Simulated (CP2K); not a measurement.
**Core excitations of methoxypyrazine**

Wanted: line positions and strengths at the O K edge of methoxypyrazine.

Main program and level: CP2K 2026.2; linear-response TDDFT with core-valence separation, all-electron GAPW.

## Step 1: The starting structure

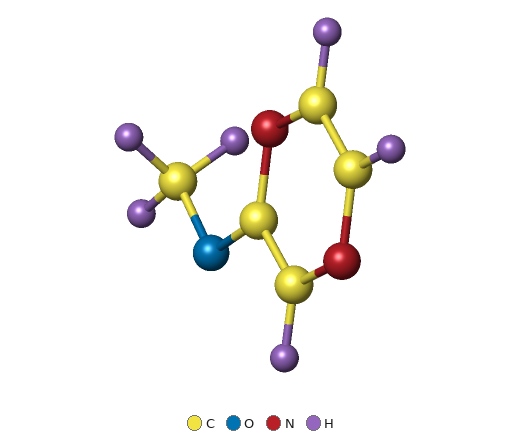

The cell as given, from a free direction (carbon yellow, oxygen blue, nitrogen red, hydrogen purple).

Bond lengths: C1–O2 1.424 Å, O2–C3 1.379 Å, C3–C4 1.389 Å, C4–N5 1.357 Å, N5–C6 1.352 Å, C6–C7 1.386 Å, C3–N8 1.353 Å, C7–N8 1.354 Å, C1–H9 1.096 Å, C1–H10 1.094 Å, C1–H11 1.096 Å, C4–H12 1.084 Å, C6–H13 1.084 Å, C7–H14 1.084 Å. Angles: C1–O2–C3 113.0°, O2–C1–H9 111.3°, O2–C1–H10 107.7°, O2–C1–H11 111.3°, H9–C1–H10 107.7°, H9–C1–H11 111.1°, H10–C1–H11 107.7°, O2–C3–C4 117.4°, O2–C3–N8 120.4°, C4–C3–N8 122.1°, C3–C4–N5 122.8°, C3–C4–H12 121.2°, N5–C4–H12 116.0°, C4–N5–C6 114.9°.

## Step 2: Geometry

The start structure is a rough guess, built from the bonding pattern.

run.inp reads:

```
&GLOBAL
  PROJECT mol
  RUN_TYPE GEO_OPT
  PRINT_LEVEL LOW
  PREFERRED_DIAG_LIBRARY SCALAPACK
&END GLOBAL
&MOTION
  &GEO_OPT
    OPTIMIZER BFGS
    MAX_ITER 60
    MAX_FORCE 6.0E-4
    MAX_DR 6.0E-3
    RMS_DR 3.0E-3
  &END GEO_OPT
&END MOTION
&FORCE_EVAL
  &DFT
    BASIS_SET_FILE_NAME BASIS_MOLOPT_UZH
    POTENTIAL_FILE_NAME POTENTIAL_UZH
    CHARGE 0
    &MGRID
      CUTOFF 320
      REL_CUTOFF 40
    &END MGRID
    &SCF
      EPS_SCF 1.0E-6
      MAX_SCF 60
    &END SCF
    &XC
      &XC_FUNCTIONAL PBE
      &END XC_FUNCTIONAL
    &END XC
  &END DFT
  &SUBSYS
    &CELL
      ABC 14 14 14
      PERIODIC XYZ
    &END CELL
    &TOPOLOGY
      &CENTER_COORDINATES
      &END CENTER_COORDINATES
    &END TOPOLOGY
    &COORD
      C    -2.421300    0.447600   -0.072500
      O    -1.599200   -0.705300   -0.222600
      C    -0.254900   -0.428200   -0.090600
      C     0.633000   -1.488300   -0.220400
      N     1.976800   -1.338000   -0.110600
      C     2.389800   -0.074700    0.135700
      C     1.504600    0.984300    0.265500
      N     0.163800    0.834400    0.155900
      H    -2.318700    0.881200    0.928300
      H    -3.462300    0.131900   -0.192400
      H    -2.208100    1.191300   -0.848300
      H     0.281200   -2.494100   -0.417900
      H     3.460700    0.066800    0.227000
      H     1.854700    1.991100    0.463000
    &END COORD
    &KIND C
      BASIS_SET TZV2P-MOLOPT-PBE-GTH-q4
      POTENTIAL GTH-PBE-q4
    &END KIND
    &KIND O
      BASIS_SET TZV2P-MOLOPT-PBE-GTH-q6
      POTENTIAL GTH-PBE-q6
    &END KIND
    &KIND N
      BASIS_SET TZV2P-MOLOPT-PBE-GTH-q5
      POTENTIAL GTH-PBE-q5
    &END KIND
    &KIND H
      BASIS_SET TZV2P-MOLOPT-PBE-GTH-q1
      POTENTIAL GTH-PBE-q1
    &END KIND
  &END SUBSYS
&END FORCE_EVAL
```

The run is started by

```
OMP_NUM_THREADS=2 cp2k.psmp -i run.inp -o run.out
```

Numbers of over 12 decimals in the logs are rounded to 6 here.

Output:

```text
 [... set-up and first SCF ...]
    20 DIIS/Diag.  0.39E-06    2.6     0.00000073       -67.8901452435 -1.51E-12
  *** SCF run converged in    20 steps ***
  Electronic density on regular grids:        -41.9999999937        0.0000000063
  Core density on regular grids:               41.9999999974       -0.0000000026
  Total charge density on r-space grids:        0.0000000037
  Total charge density g-space grids:           0.0000000037
  Overlap energy of the core charge distribution:               2.72785e-06
[...]
Total charge density on r-space grids:        0.0000000175
  Total charge density g-space grids:           0.0000000175
  Overlap energy of the core charge distribution:               2.45685e-06
  Self energy of the core charge distribution:               -166.333093
  Core Hamiltonian energy:                                     50.245735
  Hartree energy:                                              67.569452
  Exchange-correlation energy:                                -19.375748
  Total energy:                                               -67.893651
 ENERGY| Total FORCE_EVAL ( QS ) energy [hartree]            -67.893651
```

It took 14 min on 2 threads of Arm Neoverse N1, shared host; peak memory 1.6 GiB; 23 min of CPU time.

The optimisation converged. Bond lengths (Å): C1–O2 1.448, O2–C3 1.354, C3–C4 1.415, C3–N8 1.331, C4–N5 1.329, N5–C6 1.352, C6–C7 1.390, C7–N8 1.349, C–H 1.091 to 1.098.

## Step 3: O K edge, PBEh(45%), aug-cc-pVDZ

One atom of each bonding pattern is excited: O2 (bonded to 2 C).

run.inp reads:

```
&GLOBAL
  PROJECT mol
  RUN_TYPE ENERGY
  PRINT_LEVEL LOW
  PREFERRED_DIAG_LIBRARY SCALAPACK
&END GLOBAL
&FORCE_EVAL
  &DFT
    BASIS_SET_FILE_NAME EMSL_BASIS_SETS
    POTENTIAL_FILE_NAME POTENTIAL
    AUTO_BASIS RI_XAS MEDIUM
    CHARGE 0
    &MGRID
      CUTOFF 300
      REL_CUTOFF 50
      NGRIDS 5
    &END MGRID
    &QS
      METHOD GAPW
    &END QS
    &POISSON
      PERIODIC NONE
      PSOLVER WAVELET
    &END POISSON
    &SCF
      SCF_GUESS ATOMIC
      EPS_SCF 1.0E-07
      MAX_SCF 60
    &END SCF
    &XC
      &XC_FUNCTIONAL
        &HYB_GGA_XC_PBEH
          _BETA 0.45
        &END HYB_GGA_XC_PBEH
      &END XC_FUNCTIONAL
      &HF
        FRACTION 0.45
        &MEMORY
          MAX_MEMORY 4800
        &END MEMORY
      &END HF
    &END XC
    &XAS_TDP
      &DONOR_STATES
        DEFINE_EXCITED BY_INDEX
        ATOM_LIST 2
        STATE_TYPES 1s
        N_SEARCH 8
        LOCALIZE
      &END DONOR_STATES
      TAMM_DANCOFF T
      N_EXCITED 30
      GRID O 150 200
      &KERNEL
        RI_REGION 3
        &XC_FUNCTIONAL
          &HYB_GGA_XC_PBEH
            _BETA 0.45
          &END HYB_GGA_XC_PBEH
        &END XC_FUNCTIONAL
        &EXACT_EXCHANGE
          FRACTION 0.45
        &END EXACT_EXCHANGE
      &END KERNEL
    &END XAS_TDP
    &LOCALIZE
    &END LOCALIZE
  &END DFT
  &SUBSYS
    &CELL
      ABC 15 15 15
      PERIODIC NONE
    &END CELL
    &TOPOLOGY
      &CENTER_COORDINATES
      &END CENTER_COORDINATES
    &END TOPOLOGY
    &COORD
      C    -2.454680    0.478115   -0.048009
      O    -1.568406   -0.654984   -0.210721
      C    -0.243215   -0.404265   -0.091269
      C     0.632477   -1.507533   -0.222237
      N     1.948984   -1.355866   -0.119288
      C     2.398610   -0.102285    0.116076
      C     1.527935    0.974280    0.242458
      N     0.189784    0.833276    0.139748
      H    -2.333373    0.924307    0.947475
      H    -3.460804    0.066985   -0.170626
      H    -2.249750    1.242904   -0.808124
      H     0.236817   -2.507742   -0.410231
      H     3.477887    0.028332    0.203147
      H     1.897733    1.984476    0.431601
    &END COORD
    &KIND C
      BASIS_SET aug-cc-pVDZ
      POTENTIAL ALL
    &END KIND
    &KIND O
      BASIS_SET aug-cc-pVDZ
      POTENTIAL ALL
    &END KIND
    &KIND N
      BASIS_SET aug-cc-pVDZ
      POTENTIAL ALL
    &END KIND
    &KIND H
      BASIS_SET aug-cc-pVDZ
      POTENTIAL ALL
    &END KIND
  &END SUBSYS
&END FORCE_EVAL
```

Output:

```text
[banner, memory and clock lines left out]
 [... set-up lines ...]
 [... banner ...]
 TOTAL NUMBERS AND MAXIMUM NUMBERS
  Total number of            - Atomic kinds:                                   4
                             - Atoms:                                         14
                             - Shell sets:                                    94
                             - Shells:                                       102
                             - Primitive Cartesian functions:                178
                             - Cartesian basis functions:                    254
                             - Spherical basis functions:                    238
  Maximum angular momentum of the orbital basis functions:                     2
 SCF PARAMETERS         Density guess:                                    ATOMIC
                        max_scf:                                              60
                        max_scf_history:                                       0
                        max_diis:                                              4
                        eps_scf:                                        1.00E-07
                        eps_scf_history:                                0.00E+00
                        eps_diis:                                       1.00E-01
                        eps_eigval:                                     1.00E-05
                        level_shift [a.u.]:                             0.000000
                        Mixing method:                           DIRECT_P_MIXING
                        No outer SCF
 Extrapolation method: initial_guess
 Number of electrons:                                                         58
 Number of occupied orbitals:                                                 29
 Number of molecular orbitals:                                                29
 Number of orbital functions:                                                238
 Number of independent orbital functions:                                    238
 SCF WAVEFUNCTION OPTIMIZATION
  Step     Update method      Time    Convergence         Total energy    Change
     1 P_Mix/Diag. 0.40E+00   46.3     1.52042850      -380.8946576000 -3.81E+02
     2 P_Mix/Diag. 0.40E+00    8.2     0.84605904      -379.6427381480  1.25E+00
     3 P_Mix/Diag. 0.40E+00    8.2     0.43241963      -379.0722571406  5.70E-01
     4 P_Mix/Diag. 0.40E+00    8.1     0.22226005      -378.7980962537  2.74E-01
     5 P_Mix/Diag. 0.40E+00    8.1     0.11178822      -378.6589358074  1.39E-01
     6 P_Mix/Diag. 0.40E+00    8.1     0.06321735      -378.5848560650  7.41E-02
     7 DIIS/Diag.  0.25E-02    8.2     0.06341015      -378.5439188535  4.09E-02
     8 DIIS/Diag.  0.44E-03    8.1     0.00017605      -378.4878078662  5.61E-02
     9 DIIS/Diag.  0.47E-03    8.3     0.00078189      -378.4878074952  3.71E-07
    10 DIIS/Diag.  0.33E-03    8.2     0.00031803      -378.4878087448 -1.25E-06
    11 DIIS/Diag.  0.15E-03    8.2     0.00011744      -378.4878089043 -1.60E-07
    12 DIIS/Diag.  0.23E-04    8.0     0.00001979      -378.4878089357 -3.14E-08
    13 DIIS/Diag.  0.98E-05    8.1     0.00000900      -378.4878089361 -4.09E-10
    14 DIIS/Diag.  0.41E-05    8.2     0.00000257      -378.4878089362 -7.34E-11
    15 DIIS/Diag.  0.94E-06    8.2     0.00000074      -378.4878089362 -1.00E-11
    16 DIIS/Diag.  0.57E-06    8.1     0.00000050      -378.4878089362 -1.65E-12
    17 DIIS/Diag.  0.26E-06    8.1     0.00000013      -378.4878089362 -3.98E-13
    18 DIIS/Diag.  0.12E-06    8.2     0.00000008      -378.4878089362 -3.41E-13
  *** SCF run converged in    18 steps ***
  Electronic density on regular grids:        -43.0838420086       14.9161579914
  Core density on regular grids:               58.0000000000       -0.0000000000
  Hard and soft densities (Lebedev):         -288.7475054553     -273.8313469821
  Total Rho_soft + Rho1_hard - Rho1_soft      -58.0000004818
  Total charge density (r-space):              -0.0000004818
  Total Rho_soft + Rho0_soft (g-space):        -0.0000005693
  Overlap energy of the core charge distribution:               8.537e-06
  Self energy of the core charge distribution:               -322.535851
  Core Hamiltonian energy:                                    -55.165541
  Hartree energy:                                             117.012514
  Exchange-correlation energy:                                -11.852095
  Hartree-Fock Exchange energy:                               -22.242209
  GAPW| Exc from hard and soft atomic rho1:                   -17.220073
  GAPW| local Eh = 1 center integrals:                        -66.484563
  Total energy:                                              -378.487809
  !===========================================================================!
  !                              XAS TDP                                      !
  !    Starting TDDFPT driven X-rays absorption spectroscopy calculations     !
  !===========================================================================!
  # Create and initialize the XAS_TDP environment
 LOCALIZE| The spread relative to a set of orbitals is computed
 LOCALIZE| Orbitals to be localized: Those with index between          1 and        8
 LOCALIZE| Spread defined by the Berry phase operator
 LOCALIZE| Optimal unitary transformation generated by Jacobi algorithm
  XAS_TDP| Reference calculation: Restricted Closed-Shell Kohn-Sham
  XAS_TDP| Tamm-Dancoff Approximation (TDA): On
  XAS_TDP| Transition Dipole Representation: VELOCITY
  XAS_TDP| EPS_PGF_XAS: 1.0E-05 (= EPS_PGF_ORB)
  XAS_TDP| EPS_FILTER: 1.0E-10
  XAS_TDP| Radial Grid(s) Info: Kind,  na,  nr
                                   O, 150, 200
  XAS_TDP| RI Region's Radius:  3.00 Ang
  XAS_TDP| XC Kernel Functional(s) used for the kernel:
 [... set-up lines ...]
  XAS_TDP| Exact Exchange Kernel: Yes
  EXACT_EXCHANGE| Scale: 0.450
  EXACT_EXCHANGE| Potential : Coulomb
  EXACT_EXCHANGE| EPS_SCREENING: 1.0E-08
  XAS_TDP| Overlap matrix occupation:  1.00
  # Localizing core orbitals for better identification
    Spread Functional     sum_in -w_i ln(|z_in|^2)    sum_in w_i(1-|z_in|^2)
                          sum_in w_i(1-|z_in|^2)/n
    Initial Spread (Berry) :                 0.7004549445        0.6999309666
                                             0.0874913708
    Localization by iterative Jacobi rotation
    Localization  for spin   1 converged in      2 iterations
    Spread Functional     sum_in -w_i ln(|z_in|^2)    sum_in w_i(1-|z_in|^2)
                          sum_in w_i(1-|z_in|^2)/n
    Total Spread (Berry) :                   0.6874525787        0.6869503437
                                             0.0858687930
  # Diagonalize localized MOs wrt the KS matrix in the subspace of each excited
    atom for better donor state identification.
  # Assign the relevant subset of the    8  lowest energy MOs to excited atoms
                    Associated    Associated        Distance to   MO spread (Ang^2)
  Spin  MO index    atom index     atom kind    MO center (Ang)   -w_i ln(|z_ij|^2)
     1         1             2             O          1.098E-04           1.498E-02
  # Integrating the xc kernel on the atomic grids ...
      Excited atom, natoms in RI_REGION:
                 2                    9
  # Computing the RI 3-center Coulomb integrals ...
  # Computing the RI 3-center Exchange integrals for batch    1(/   1) of 1 atoms of kind: O
  # Start of calculations for donor state of type 1s for atom   2 of kind O
    The following localized MO(s) have been associated with the donor state(s)
    based on the overlap with the components of a minimal STO basis:
                                             Spin   MO index     overlap(sum)
                                                1          1          0.99533
    The next best overlap for spin 1 is 0.00000 for MO with index    1
    Mulliken population analysis retricted to the associated MO(s) yields:
                                                  Spin  MO index     charge
                                                     1         1      0.995
    Calculations done:
    First singlet XAS excitation energy (eV):                530.804604
  !===========================================================================!
  !     End of TDDFPT driven X-rays absorption spectroscopy calculations      !
  !===========================================================================!
 ENERGY| Total FORCE_EVAL ( QS ) energy [hartree]           -378.487809
```

Run time: 3.3 min. Hardware: 2 threads; peak memory 3.2 GiB.

238 basis functions. The leading line of an atom is its first one with 35 % of the strongest within 2.5 eV of its lowest line over the strength cut. The first lines with a strength over 0.0015, states within 0.01 eV together:

```
              atom  energy (eV)  states  strength, one atom
O2 (bonded to 2 C)       530.80       1              0.0103
                         531.75       1              0.0025
                         532.27       1              0.0236
                         533.71       1              0.0031
                         534.01       1              0.0055
                         534.38       1              0.0069
                         534.72       1              0.0140
```

On this uncorrected scale the thresholds (GW2X ionisation energy less its shift, from the run below) lie at O2 534.4 eV; lines above them are discretised continuum.

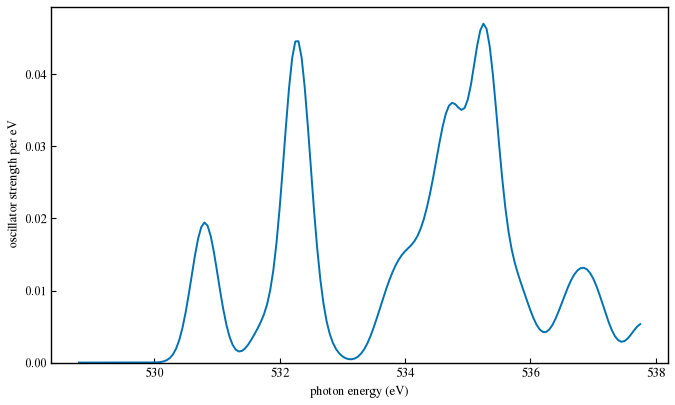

The O K spectrum of all atoms, Gaussian full width 0.5 eV.

## Step 4: GW2X correction, O K edge

Changed: GW2X switched on. The orbitals of the earlier run with this functional and basis are copied in, so most of the SCF is skipped.

run.inp, as its differences from that of step 3:

```diff
@@ -25,3 +25,3 @@
     &SCF
-      SCF_GUESS ATOMIC
+      SCF_GUESS RESTART
       EPS_SCF 1.0E-07
@@ -64,2 +64,4 @@
       &END KERNEL
+      &GW2X
+      &END GW2X
     &END XAS_TDP
```

Output:

```text
 [... SCF ...]
 Total energy:                                              -378.487809
 [...]
  # Start of calculations for donor state of type 1s for atom   2 of kind O
    The following localized MO(s) have been associated with the donor state(s)
    based on the overlap with the components of a minimal STO basis:
                                             Spin   MO index     overlap(sum)
                                                1          1          0.99533
    The next best overlap for spin 1 is 0.00000 for MO with index    1
    Mulliken population analysis retricted to the associated MO(s) yields:
                                                  Spin  MO index     charge
                                                     1         1      0.995
    - GW2X correction for donor MO with spin  1 and MO index    1:
                             iteration                convergence (eV)
                                     1                       16.875127
                                     2                        4.877913
                                     3                        0.135466
                                     4                        0.000085
      Final GW2X shift for this donor MO (eV):   4.618980
    Calculations done:
    First singlet XAS excitation energy (eV):                535.423587
    Ionization potentials for XPS (GW2X):                    538.979604
  !===========================================================================!
  !     End of TDDFPT driven X-rays absorption spectroscopy calculations      !
  !===========================================================================!
 ENERGY| Total FORCE_EVAL ( QS ) energy [hartree]           -376.600562
```

The job ended after 64 s (2 threads; peak memory 3.4 GiB).

The closing ENERGY line (-376.601 Ha) differs from the SCF total energy (-378.488 Ha); it is printed after the GW2X step and isn't used here.

Against PBEh(45%) in aug-cc-pVDZ, the leading line moves by +4.62 eV, to 535.42 eV.

```
atom  GW2X shift (eV)  core ionisation energy (eV)  leading line (eV)  term value (eV)
  O2             4.62                       538.98             535.42             3.56
```

## Step 5: Another basis, O K edge

Changed: basis from aug-cc-pVDZ to pc-2.

run.inp, as its differences from that of step 3:

```diff
@@ -94,3 +94,3 @@
     &KIND C
-      BASIS_SET aug-cc-pVDZ
+      BASIS_SET pc-2
       POTENTIAL ALL
@@ -98,3 +98,3 @@
     &KIND O
-      BASIS_SET aug-cc-pVDZ
+      BASIS_SET pc-2
       POTENTIAL ALL
@@ -102,3 +102,3 @@
     &KIND N
-      BASIS_SET aug-cc-pVDZ
+      BASIS_SET pc-2
       POTENTIAL ALL
@@ -106,3 +106,3 @@
     &KIND H
-      BASIS_SET aug-cc-pVDZ
+      BASIS_SET pc-2
       POTENTIAL ALL
```

Output:

```text
 [... SCF ...]
 Total energy:                                              -378.575547
 [...]
  # Start of calculations for donor state of type 1s for atom   2 of kind O
    The following localized MO(s) have been associated with the donor state(s)
    based on the overlap with the components of a minimal STO basis:
                                             Spin   MO index     overlap(sum)
                                                1          1          0.99912
    The next best overlap for spin 1 is 0.00000 for MO with index    1
    Mulliken population analysis retricted to the associated MO(s) yields:
                                                  Spin  MO index     charge
                                                     1         1      1.000
    Calculations done:
    First singlet XAS excitation energy (eV):                530.213592
  !===========================================================================!
  !     End of TDDFPT driven X-rays absorption spectroscopy calculations      !
  !===========================================================================!
 ENERGY| Total FORCE_EVAL ( QS ) energy [hartree]           -378.575547
```

Wall time 4.4 min (2 threads); peak memory 5.5 GiB.

Against PBEh(45%) in aug-cc-pVDZ, the leading line moves by -0.59 eV, to 530.21 eV; the strength of O2's goes from 0.0103 to 0.0109.

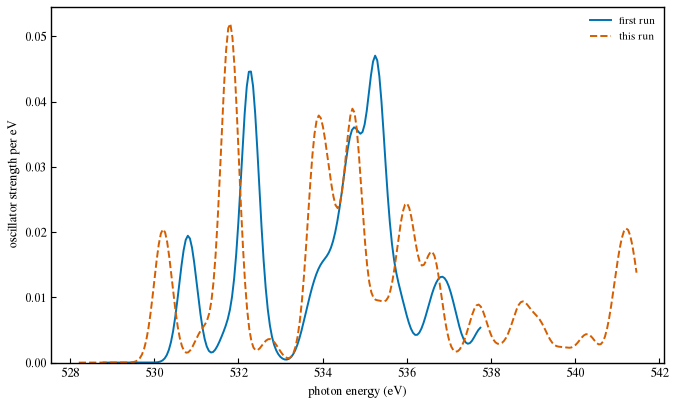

This run beside the first.

(Continued in part 2 of 2.)

[Banner, clock and machine lines of the logs are left out without a mark of their own.]

[Logs are printed without paths, hosts, clocks, repeated set-up lines and the standing remarks that a program may print on its own settings, such as how far it seeks lower states.]

[Hosts, paths, dates, database ids (printed as entryN), source tags and the programs' standing remarks are cut or masked in the printed files.]
